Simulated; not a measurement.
# Ir wire along [111], 6 atoms a period: bands by functional and under strain

What gap, if any, does the Ir wire along [111], 6 atoms a period have, and how does it change with the functional and under strain?

Program: an electronic-structure code. Level of theory: DFT PBE, plane waves, PAW; relaxation of a wire's period, in the first sound run; inputs show where later runs differ. Results are calculated unless marked as measured.

## (1) The structure

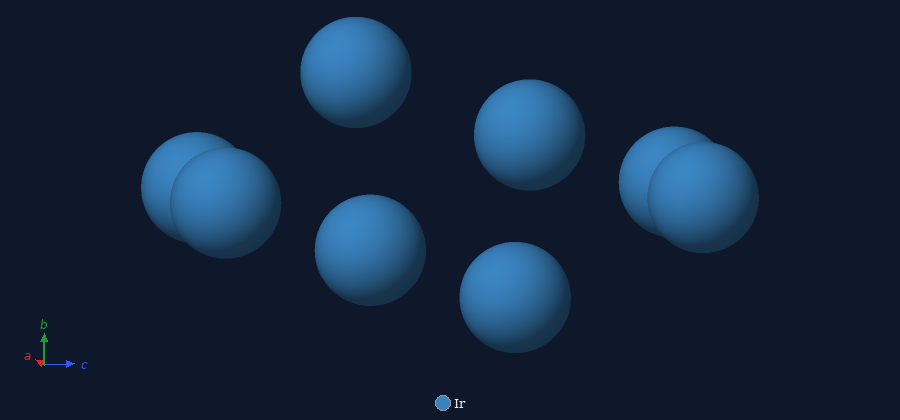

Start, viewed from the side, with the c axis across the page; iridium blue. Some periodic images of atoms are drawn too.

The cell holds 6 atoms: 6 Ir. Its edges and angles: a = 9.537 Å, b = 9.960 Å, c = 6.703 Å, α = 90.0°, β = 90.0°, γ = 90.0°. Vacuum lies along a and b. The structure's axis is c.

## (2) The relaxed wire

Band widths follow the bond lengths, so the wire is relaxed first. The atoms and the third cell vector are free; the box across stays fixed as vacuum. Moments are seeded so that a magnetic state can form if it lies lower. A Fermi-Dirac smearing is set since the result may be a metal. The pressure printed is a third of the stress's trace over the whole box, vacuum included; only the stress along the axis is relaxed.

File input.yaml:

```yaml
crystal:
  lattice:
    - [9.537, 0.0, 0.0]
    - [0.0, 9.96, 0.0]
    - [0.0, 0.0, 6.7030366253]
  atoms:
    - { symbol: Ir, position: [0.356506239, 0.499992057, 0.0], spin: 0.8 }
    - { symbol: Ir, position: [0.499973956, 0.420678759, 0.333333333], spin: 0.8 }
    - { symbol: Ir, position: [0.643441674, 0.658618651, 0.333333333], spin: 0.8 }
    - { symbol: Ir, position: [0.499973956, 0.579305354, 0.666666667], spin: 0.8 }
    - { symbol: Ir, position: [0.643441674, 0.341365462, 0.666666667], spin: 0.8 }
    - { symbol: Ir, position: [0.643441674, 0.499992057, 0.0], spin: 0.8 }
magnetization:
  spin_polarized: true
kpoints:
  mp_grid: { grid: [1, 1, 12] }
scf:
  occupations: { method: fermi_dirac, width: 0.05 }
hamiltonian:
  xc: pbe
relax:
  cell: { fix: [a, b, alpha, beta, gamma] }
  max_steps: 60
```

Run with:

```console
$ dft run input.yaml --threads 8 --pin off --max-ram 16384MiB --backend cpu --events-out ev --progress --plain --runs-dir out
```

Numbers of over 12 decimals in the logs are rounded to 6 here.

Log:

```text
Engine: dft, x86_64-unknown-linux-gnu
Pseudopotentials: kind: paw
Pseudopotential: Ir, paw, valence charge 17, recommended cutoff 420 eV (normal), Ir.paw
Functional definition: PBE
  parameter kappa = 0.804
  parameter beta = 0.066725
  exchange = pbe_x(kappa = kappa, mu = beta*pi^2/3)
  correlation = pbe_c(beta = beta)
Crystal: 6 atoms, lattice volume = 636.712 Å³
Basis set: ecut = 420 eV, 12441 PW (Γ), exchange–correlation on 128×144×90 points (8 copies of the dense FFT grid, shifted against one another)
Bands: 65, of which v1, the nominal top of the filled ones, is band 51 counted from 1 (50 counted from 0)
Symmetry: 2 space group operations
Space group: P2 (ITA 3), of the structure as read, at distance tolerance 8.6e-5 Å
Magnetic group: BNS 3.1 (UNI 8), of the structure as read, at distance tolerance 8.6e-5 Å
k-points: 7 of 12
Non-local potential: Ir, projectors of the file, l = 0: 3, l = 1: 2, l = 2: 2, l = 3: 1
PAW form: soft (Blöchl's): semilocal exchange-correlation on the pseudo side does not see the compensation charge
PAW one-centre angular grid: Ir, 590 points (default); XC on 64 Gauss nodes
Initial density: superposition of atomic densities (neutral atoms: chi_scale 0, normalization atom)
Starting moments: Σ|m| = 4.8 μB on 6 of 6 sites
Initial wavefunctions: pseudopotential atomic-orbital guess
Functional: x = pbe(κ = 0.804, μ = 0.219515), c = pbe(β = 0.066725)
SCF iter   1: F=—  HF=-71590.410712 eV  |F-HF|=—  |Δ(HF+E_count)|=         —  Δρ=1.46e-2 (↑1.46e-2 ↓1.34e-2)  dr2=8.37e0  dr2_m=1.23e-1  M=4.325 μB ∫|m|=4.354 μB  β_m=0.30  ethr=3.10e-3  ⟨swp⟩=8.1  Hψ=3727  notcnv=0
Mixer restart at iter 1: flushing history
preconditioner: auto → LDOS  [metal: Δε(μ)=0.007 eV  Ē_g=4.065 eV  σ=0.050 eV  W_gap=0.04  n_scr=84 (ndim 8)  ℏωp=10.8 eV  f_vac=0.656  D(μ)=19.54/eV (n_scr^D=152)]
spin=Collinear: LDOS preconditioning applied to the charge; magnetization (m = ρ↑ − ρ↓) channel mixes plain (no charge-response kernel on spin).
SCF iter   2: F=—  HF=-71590.284155 eV  |F-HF|=—  |Δ(HF+E_count)|=   1.27e-1  Δρ=8.49e-3 (↑8.49e-3 ↓7.85e-3)  dr2=2.18e0  dr2_m=5.81e-2  M=4.423 μB ∫|m|=4.457 μB  β_m=0.44  ethr=3.10e-3  ⟨swp⟩=2.1  Hψ=1586  notcnv=0  defer=18
SCF iter   3: F=—  HF=-71591.095793 eV  |F-HF|=—  |Δ(HF+E_count)|=   8.12e-1  Δρ=3.36e-3 (↑3.35e-3 ↓3.36e-3)  dr2=1.05e-1  dr2_m=2.83e-2  M=4.776 μB ∫|m|=4.828 μB  β_m=0.60  ethr=2.14e-3  ⟨swp⟩=2.6  Hψ=1477  notcnv=0  defer=18
SCF iter   4: F=—  HF=-71591.706380 eV  |F-HF|=—  |Δ(HF+E_count)|=         —  Δρ=1.22e-2 (↑1.22e-2 ↓1.21e-2)  dr2=2.08e-1  dr2_m=7.64e-1  M=8.557 μB ∫|m|=8.608 μB  β_m=1.00  ethr=1.03e-4  ⟨swp⟩=3.1  Hψ=1530  notcnv=0  defer=18  κ⁻¹=4.9e-3(r=2)
SCF iter   5: F=—  HF=-71591.631793 eV  |F-HF|=—  |Δ(HF+E_count)|=   7.46e-2  Δρ=5.71e-3 (↑3.83e-3 ↓5.71e-3)  dr2=3.13e-1  dr2_m=9.04e-2  M=9.761 μB ∫|m|=9.883 μB  β_m=0.60  ethr=4.90e-5  ⟨swp⟩=2.7  Hψ=2119  notcnv=0  defer=21
SCF iter   6: F=—  HF=-71591.659241 eV  |F-HF|=—  |Δ(HF+E_count)|=   2.74e-2  Δρ=3.60e-3 (↑3.22e-3 ↓3.60e-3)  dr2=3.54e-2  dr2_m=5.85e-2  M=10.120 μB ∫|m|=10.266 μB  β_m=0.80  ethr=4.90e-5  ⟨swp⟩=2.3  Hψ=1709  notcnv=0  defer=23
SCF iter   7: F=—  HF=-71591.703171 eV  |F-HF|=—  |Δ(HF+E_count)|=   4.39e-2  Δρ=1.62e-3 (↑9.61e-4 ↓1.62e-3)  dr2=1.79e-2  dr2_m=7.21e-3  M=10.464 μB ∫|m|=10.663 μB  β_m=0.87  ethr=3.47e-5  ⟨swp⟩=2.4  Hψ=1664  notcnv=0  defer=23
SCF iter   8: F=—  HF=-71591.708150 eV  |F-HF|=—  |Δ(HF+E_count)|=   4.98e-3  Δρ=6.29e-4 (↑6.29e-4 ↓6.11e-4)  dr2=1.69e-3  dr2_m=1.75e-3  M=10.598 μB ∫|m|=10.841 μB  β_m=0.93  ethr=1.76e-5  ⟨swp⟩=2.0  Hψ=1608  notcnv=0  defer=23
SCF iter   9: F=—  HF=-71591.708264 eV  |F-HF|=—  |Δ(HF+E_count)|=   1.13e-4  Δρ=1.63e-4 (↑1.21e-4 ↓1.63e-4)  dr2=3.32e-4  dr2_m=6.10e-5  M=10.581 μB ∫|m|=10.818 μB  β_m=0.96  ethr=1.66e-6  ⟨swp⟩=2.0  Hψ=1543  notcnv=0  defer=23
SCF iter  10: F=—  HF=-71591.708364 eV  |F-HF|=—  |Δ(HF+E_count)|=   1.00e-4  Δρ=1.26e-4 (↑1.13e-4 ↓1.26e-4)  dr2=1.66e-4  dr2_m=5.78e-5  M=10.580 μB ∫|m|=10.817 μB  β_m=0.78  ethr=3.25e-7  ⟨swp⟩=2.1  Hψ=1480  notcnv=0  defer=23
SCF iter  11: F=—  HF=-71591.708349 eV  |F-HF|=—  |Δ(HF+E_count)|=   1.48e-5  Δρ=5.29e-5 (↑5.29e-5 ↓5.02e-5)  dr2=1.08e-5  dr2_m=1.21e-5  M=10.583 μB ∫|m|=10.822 μB  β_m=0.89  ethr=1.62e-7  ⟨swp⟩=2.0  Hψ=1310  notcnv=0  defer=23
SCF iter  12: F=—  HF=-71591.708353 eV  |F-HF|=—  |Δ(HF+E_count)|=   4.00e-6  Δρ=2.35e-5 (↑1.19e-5 ↓2.35e-5)  dr2=3.32e-6  dr2_m=1.24e-6  M=10.586 μB ∫|m|=10.825 μB  β_m=0.95  ethr=1.06e-8  ⟨swp⟩=2.0  Hψ=1493  notcnv=0  defer=23
SCF iter  13: F=—  HF=-71591.708354 eV  |F-HF|=—  |Δ(HF+E_count)|=   1.29e-6  Δρ=9.68e-6 (↑4.80e-6 ↓9.68e-6)  dr2=6.88e-7  dr2_m=1.53e-7  M=10.585 μB ∫|m|=10.824 μB  β_m=0.94  ethr=3.25e-9  ⟨swp⟩=2.0  Hψ=1431  notcnv=0  defer=23
SCF iter  14: F=—  HF=-71591.708354 eV  |F-HF|=—  |Δ(HF+E_count)|=   1.52e-7  Δρ=5.78e-6 (↑3.02e-6 ↓5.78e-6)  dr2=4.00e-7  dr2_m=6.16e-8  M=10.585 μB ∫|m|=10.824 μB  β_m=0.94  ethr=6.75e-10  ⟨swp⟩=2.0  Hψ=1434  notcnv=0  defer=23
SCF iter  15: F=—  HF=-71591.708354 eV  |F-HF|=—  |Δ(HF+E_count)|=   5.50e-8  Δρ=4.42e-6 (↑1.42e-6 ↓4.42e-6)  dr2=1.28e-7  dr2_m=3.17e-8  M=10.585 μB ∫|m|=10.824 μB  β_m=0.97  ethr=3.92e-10  ⟨swp⟩=2.0  Hψ=1330  notcnv=0  defer=23
SCF iter  16: F=—  HF=-71591.708355 eV  |F-HF|=—  |Δ(HF+E_count)|=   7.55e-8  Δρ=3.24e-6 (↑1.16e-6 ↓3.24e-6)  dr2=5.66e-8  dr2_m=1.70e-8  M=10.585 μB ∫|m|=10.824 μB  β_m=0.98  ethr=1.25e-10  ⟨swp⟩=2.0  Hψ=1571  notcnv=0  defer=23
SCF iter  17: F=-71591.708355 eV  HF=-71591.708355 eV  |F-HF|=2.60e-8  |Δ(HF+E_count)|=   5.31e-8  Δρ=1.86e-6 (↑9.26e-7 ↓1.86e-6)  dr2=3.98e-8  dr2_m=4.85e-9  M=10.585 μB ∫|m|=10.824 μB  ethr=5.55e-11  ⟨swp⟩=2.0  Hψ=3254  notcnv=0
SCF 1 converged in 17 iterations: F = -71591.708355 eV  dr2 = 3.98e-8
  greatest PAW one-centre occupation: 1.002 electrons in one spin orbital (limit 2), on the Ir atom at site 0 (counted from 0), in its partial waves of l = 1
relax step   1: F+E_penalty+E_count = -71591.70835460 eV  Δ(F+E_penalty+E_count) = +0.000e0 eV  max|allowed force component| = 2.801e0 eV/Å  Δτ_max = 0.0000 Å  P = -4.048 GPa  Ω = 636.712 Å³  fix = [a, b, alpha, beta, gamma]  reactions: a -2.715, b -2.752 GPa; alpha -0.004 GPa/rad  (17 SCF iters, dr2 threshold 1.00e-7 eV, accepted)
Crystal: 6 atoms, lattice volume = 613.898 Å³
Basis set: ecut = 420 eV, 11991 PW (Γ), exchange–correlation on 128×144×90 points (8 copies of the dense FFT grid, shifted against one another)
Initial density: handed on by an earlier stage of this run
[...]
relax step  17: F+E_penalty+E_count = -71596.37010392 eV  Δ(F+E_penalty+E_count) = -8.004e-4 eV  max|allowed force component| = 1.975e-2 eV/Å  Δτ_max = 0.0068 Å  P = +0.018 GPa  Ω = 553.745 Å³  energy of the carried Pulay correction = +5.310e-3 eV  fix = [a, b, alpha, beta, gamma]  reactions: a -0.011, b +0.064 GPa; alpha -0.027 GPa/rad  (13 SCF iters, accepted)
relax step  18: F+E_penalty+E_count = -71596.37013279 eV  Δ(F+E_penalty+E_count) = -2.887e-5 eV  max|allowed force component| = 2.657e-3 eV/Å  Δτ_max = 0.0014 Å  P = +0.014 GPa  Ω = 553.793 Å³  energy of the carried Pulay correction = +5.307e-3 eV  fix = [a, b, alpha, beta, gamma]  reactions: a -0.018, b +0.063 GPa; alpha -0.023 GPa/rad  (8 SCF iters, dr2 threshold 2.44e-8 eV, accepted)
Basis set: ecut = 420 eV, 10821 PW (Γ), exchange–correlation on 128×144×80 points (8 copies of the dense FFT grid, shifted against one another)
Initial wavefunctions: pseudopotential atomic-orbital guess (no wavefunctions were taken with the density)
iter 1 solved again at ethr=3.99e-6 eV; its pass at ethr=3.10e-3 eV (dr2=4.07e-3 eV) is discarded
SCF iter   1: F=—  HF=-71596.360977 eV  |F-HF|=—  |Δ(HF+E_count)|=         —  Δρ=1.26e-4 (↑1.26e-4 ↓1.22e-4)  dr2=7.09e-5  dr2_m=2.31e-7  M=1.295 μB ∫|m|=1.343 μB  β_m=0.65  ethr=3.99e-6  ⟨swp⟩=3.1  Hψ=6081  notcnv=0
preconditioner: auto → LDOS  [metal: Δε(μ)=0.005 eV  Ē_g=5.055 eV  σ=0.050 eV  W_gap=0.03  n_scr=38 (ndim 8)  ℏωp=11.6 eV  f_vac=0.682  D(μ)=10.95/eV (n_scr^D=66)]
spin=Collinear: LDOS preconditioning applied to the charge; magnetization (m = ρ↑ − ρ↓) channel mixes plain (no charge-response kernel on spin).
SCF iter   2: F=—  HF=-71596.361234 eV  |F-HF|=—  |Δ(HF+E_count)|=   2.57e-4  Δρ=4.01e-5 (↑4.01e-5 ↓3.88e-5)  dr2=5.53e-6  dr2_m=3.65e-8  M=1.295 μB ∫|m|=1.343 μB  β_m=0.56  ethr=6.95e-8  ⟨swp⟩=3.0  Hψ=1857  notcnv=0
SCF iter   3: F=—  HF=-71596.361241 eV  |F-HF|=—  |Δ(HF+E_count)|=   7.34e-6  Δρ=1.17e-5 (↑1.17e-5 ↓1.10e-5)  dr2=8.33e-7  dr2_m=3.01e-8  M=1.295 μB ∫|m|=1.343 μB  β_m=0.64  ethr=5.42e-9  ⟨swp⟩=2.0  Hψ=1245  notcnv=0
SCF iter   4: F=—  HF=-71596.361242 eV  |F-HF|=—  |Δ(HF+E_count)|=   7.61e-7  Δρ=3.55e-6 (↑3.55e-6 ↓2.59e-6)  dr2=9.80e-8  dr2_m=2.09e-8  M=1.296 μB ∫|m|=1.344 μB  β_m=0.73  ethr=8.17e-10  ⟨swp⟩=2.0  Hψ=1309  notcnv=0
SCF iter   5: F=—  HF=-71596.361242 eV  |F-HF|=—  |Δ(HF+E_count)|=   8.04e-8  Δρ=1.74e-6 (↑1.74e-6 ↓1.50e-6)  dr2=4.33e-8  dr2_m=8.69e-9  M=1.296 μB ∫|m|=1.344 μB  β_m=0.69  ethr=9.61e-11  ⟨swp⟩=2.1  Hψ=1508  notcnv=0
SCF iter   6: F=—  HF=-71596.361242 eV  |F-HF|=—  |Δ(HF+E_count)|=   7.13e-9  Δρ=1.03e-6 (↑1.03e-6 ↓9.48e-7)  dr2=2.73e-9  dr2_m=4.48e-9  M=1.296 μB ∫|m|=1.344 μB  β_m=0.85  ethr=4.24e-11  ⟨swp⟩=2.4  Hψ=1404  notcnv=0
SCF iter   7: F=—  HF=-71596.361242 eV  |F-HF|=—  |Δ(HF+E_count)|=   3.29e-9  Δρ=6.58e-7 (↑5.82e-7 ↓6.58e-7)  dr2=1.39e-9  dr2_m=1.72e-9  M=1.296 μB ∫|m|=1.344 μB  β_m=0.92  ethr=2.68e-12  ⟨swp⟩=3.0  Hψ=1837  notcnv=0
SCF iter   8: F=—  HF=-71596.361242 eV  |F-HF|=—  |Δ(HF+E_count)|=   3.68e-9  Δρ=3.48e-7 (↑3.26e-7 ↓3.48e-7)  dr2=1.03e-9  dr2_m=4.50e-10  M=1.296 μB ∫|m|=1.344 μB  β_m=0.93  ethr=1.36e-12  ⟨swp⟩=3.1  Hψ=1746  notcnv=0
SCF iter   9: F=—  HF=-71596.361242 eV  |F-HF|=—  |Δ(HF+E_count)|=  8.88e-10  Δρ=2.04e-7 (↑2.04e-7 ↓1.51e-7)  dr2=4.88e-10  dr2_m=1.11e-10  M=1.296 μB ∫|m|=1.345 μB  β_m=0.89  ethr=1.01e-12  ⟨swp⟩=2.6  Hψ=1854  notcnv=0
SCF iter  10: F=—  HF=-71596.361242 eV  |F-HF|=—  |Δ(HF+E_count)|=  1.31e-10  Δρ=1.02e-7 (↑8.94e-8 ↓1.02e-7)  dr2=1.43e-10  dr2_m=3.04e-11  M=1.296 μB ∫|m|=1.345 μB  β_m=0.83  ethr=1.00e-12  ⟨swp⟩=2.3  Hψ=1305  notcnv=0
SCF iter  11: F=-71596.361242 eV  HF=-71596.361242 eV  |F-HF|=1.46e-11  |Δ(HF+E_count)|=  1.46e-11  Δρ=4.20e-8 (↑4.20e-8 ↓4.05e-8)  dr2=2.04e-11  dr2_m=4.99e-12  M=1.296 μB ∫|m|=1.345 μB  ethr=1.00e-12  ⟨swp⟩=3.4  Hψ=3125  notcnv=0
SCF 19 converged in 11 iterations: F = -71596.361242 eV  dr2 = 2.04e-11
relax step  19: F+E_penalty+E_count = -71596.36124234 eV  Δ(F+E_penalty+E_count) = +8.890e-3 eV  max|allowed force component| = 2.071e-3 eV/Å  Δτ_max = 0.0000 Å  P = +0.019 GPa  Ω = 553.793 Å³  fix = [a, b, alpha, beta, gamma]  reactions: a -0.013, b +0.069 GPa; alpha -0.023 GPa/rad  stress off target by 1.76e-5 GPa on what of the cell is left free  SCF on the basis re-selected at this cell (its energy is not comparable with the rows above)  (11 SCF iters)
basis re-selected at this cell: Δ(F+E_penalty+E_count) = +8.890e-3 eV, ΔP = +0.005 GPa vs the last step (what re-selecting the basis moved, of the pressure what is left beyond the Pulay correction that the steps carried, after the strain that the cell walked since its last selection, with what the two solves' SCF thresholds leave and, on support functions, any second-order correction that the steps lacked; it is no measure of the basis error at this ecutwfc). The dense FFT grid was sized anew with the basis: this SCF ran on 64×72×40 points, the steps before it on 64×72×45, so part of this shift can come from that change (see relax.cell in the input reference). [rest of the remark cut]
SCF converged after 11 iterations
Magnetization: 1.2964 μB (51.6482 up, 50.3518 down)
Absolute magnetization: 1.3450 μB (∫|ρ↑−ρ↓|, with the PAW one-centre terms)
Spin contamination: 0.0183 ħ² per cell (⟨S²⟩ above its minimum at these occupations)
Per-site moments (μB) at R_I (Å): [(0.113542, 1.007416), (0.146031, 0.997871), (0.189979, 0.997871), (0.146031, 0.997871), (0.189979, 0.997871), (0.113580, 1.007416)]
Free energy (F): -71596.361242 eV
Harris-Foulkes:  -71596.361242 eV  (|F-HF|=1.46e-11)
Internal energy: -71596.268754 eV  (E = F + TS)
E sigma→0 (E₀):  -71596.314998 eV
Entropy (-TS):   -0.092489 eV (-15.415 meV/atom)
Fermi energy:    -0.096898 eV
--- Per-component energies (eV) ---
  E_band       = -3022.955017
  E_kinetic    = 3726.460543
  E_local      = -39085.520779  (includes V_loc(G=0)·N_el)
  E_nonlocal   = 452.316801
  E_hartree    = 17529.216349
  E_xc         = -1590.533237
  E_vxc        = -1776.144447  (∫ρ·V_xc dr)
  E_paw        = -55345.237128  (= ΣΔE_a)
  E_vpaw       = -1398.500722  (= ΣTr[D̂ρ^β])
  E_aug_tail   = 0.000389  (compensation charges beyond the density's cutoff)
  E_ewald      = 2717.028309
  E_smearing   = -0.092489  (= −TS)
  E_closure    = 0.000000  (closes the sum)
  Σ components = -71596.361242   (vs F -71596.361242, Δ=0.00e0)
--- Forces (eV/Å), atoms counted from 1 ---
  atom   1  Ir     0.00051844     0.00000000     0.00000000
  atom   2  Ir     0.00062119     0.00133310     0.00014616
  atom   3  Ir    -0.00068600     0.00207072     0.00105087
  atom   4  Ir     0.00062119    -0.00133310    -0.00014616
  atom   5  Ir    -0.00068600    -0.00207072    -0.00105087
  atom   6  Ir    -0.00038821    -0.00000000     0.00000000
  max |Σ_I F_I| component: 6.06e-7 eV/Å
--- Stress (GPa, compression-positive) ---
       -0.012877       0.000000       0.000000
        0.000000       0.069293       0.022639
        0.000000       0.022639      -0.000018
  P = ⅓ Tr σ = 0.0188 GPa (0.188 kbar)
--- Relaxed structure (18 steps of the walk, 16 accepted, 1 SCFs on fresh bases) ---
  F+E_penalty+E_count = -71596.36124234 eV   max|allowed force component| = 2.071e-3 eV/Å   (the final SCF, on the basis selected at the relaxed cell)
  cell:  # Å, volume = 553.7933 Å³
    - [9.537, 0, 0]
    - [0, 9.96, 0]
    - [0, 0, 5.830107]
  atoms:
    - { symbol: Ir, position: [0.419756, 0.500000, 0] }
    - { symbol: Ir, position: [0.547785, 0.413989, 0.351994] }
    - { symbol: Ir, position: [0.547809, 0.668114, 0.257503] }
    - { symbol: Ir, position: [0.547785, 0.586011, 0.648006] }
    - { symbol: Ir, position: [0.547809, 0.331886, 0.742497] }
    - { symbol: Ir, position: [0.675835, 0.500000, 0] }
```

It took 56 s on 8 threads of AMD EPYC 9R45, shared host; peak memory 2 GiB; 6.9 min of CPU time.

Relaxation path:

```tsv
step	energy less that of the first step (eV)	largest force component (eV/Å)	pressure (GPa)	volume (Å³)
1	0.0000	2.8008	-4.05	636.71
2	-2.8456	1.2104	-0.10	613.90
3	-3.0221	0.8934	-0.57	586.45
4	-3.0847	0.2541	0.33	588.29
5	-3.0964	0.0299	0.00	592.06
6	-3.0967	0.0126	0.01	592.62
7	-3.1033	0.1267	0.00	594.78
8	-3.1695	0.2271	-0.31	598.65
9	-3.2910	0.5159	-0.92	597.90
10	-3.6481	1.0679	-1.40	593.24
11	-4.1265	0.7846	-1.17	580.66
12	-4.5554	0.6533	-0.42	563.74
13	-4.6523	0.2657	-0.23	553.49
14	-4.0356	2.8877	2.59	545.41
15	-4.6609	0.0848	-0.05	552.93
16	-4.6599	0.1188	-0.06	555.35
17	-4.6617	0.0197	0.02	553.75
18	-4.6618	0.0027	0.01	553.79
19*	-4.6529	0.0021	0.02	553.79
```

Relaxation steps marked * repeat the geometry before them on a plane-wave basis chosen anew for their cell, so energy and pressure can jump there. Relaxation steps 14, 16 were tried and not accepted.

Forces are held to the 2 operations that the run works with; a distortion that breaks them can't arise in this run.

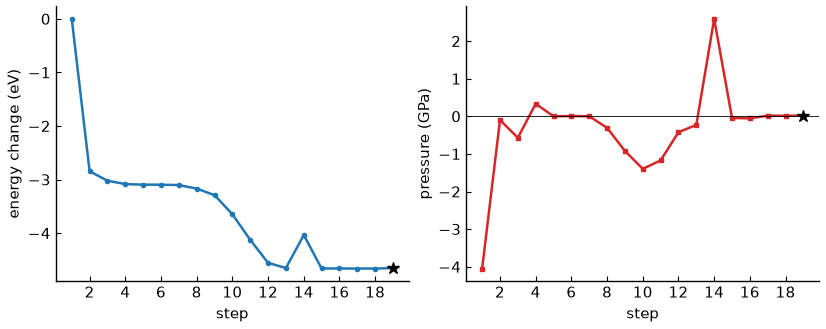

Energy and pressure along the relaxation. Stars mark steps on a basis chosen anew.

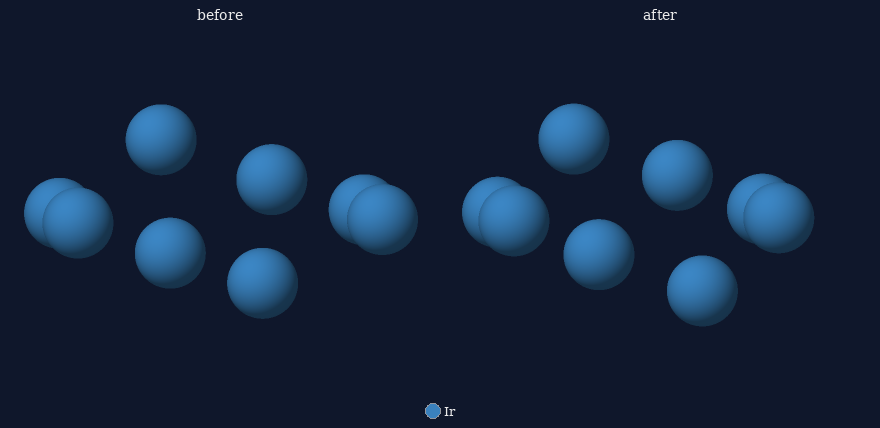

The structure before and after the relaxation, drawn at the same scale.

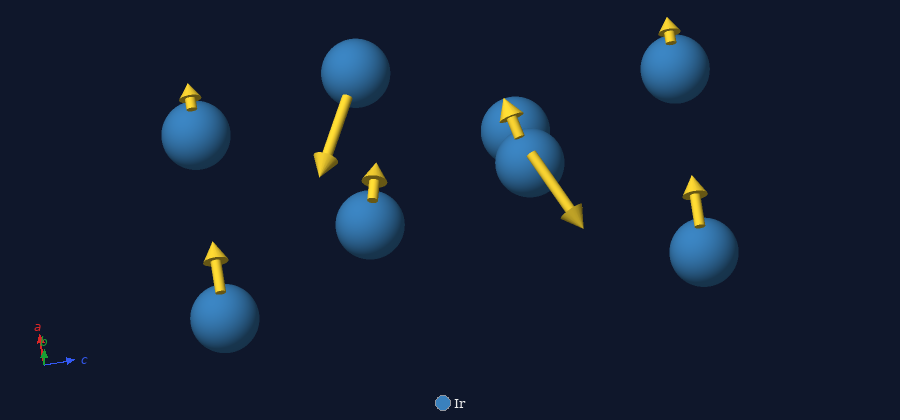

Displacements in the relaxation, exaggerated, measured against the changing cell; the longest in the cell stands for 1.02 Å. Some periodic images of atoms are drawn too.

```tsv
cell as run	before	after	change
c (Å)	6.703	5.830	-13.0 %
```

The atoms that moved most (Å, along periodic axes as changes of fractional coordinates times the final cell, across vacuum about the mean position):

```tsv
atom	dx	dy	dz	length
Ir3	-0.912	0.094	-0.442	1.018
Ir5	-0.912	-0.094	0.442	1.018
Ir1	0.603	0.000	0.000	0.603
Ir4	0.456	0.067	-0.109	0.473
Ir2	0.456	-0.067	0.109	0.473
Ir6	0.309	0.000	0.000	0.309
```

Numbers from this step:

```yaml
energy_at_zero_smearing: -71596.3150 eV
total_moment: 1.296 μB
absolute_moment: 1.345 μB
cell_length_along_the_wire: 5.830 Å
```

(Continued in part 2 of 5.)

[Logs are printed without paths, hosts, clocks, repeated set-up lines and the standing remarks that a program may print on its own settings, such as how far it seeks lower states.]

[Hosts, paths, dates, database ids (printed as entryN), source tags and the programs' standing remarks are cut or masked in the printed files.]
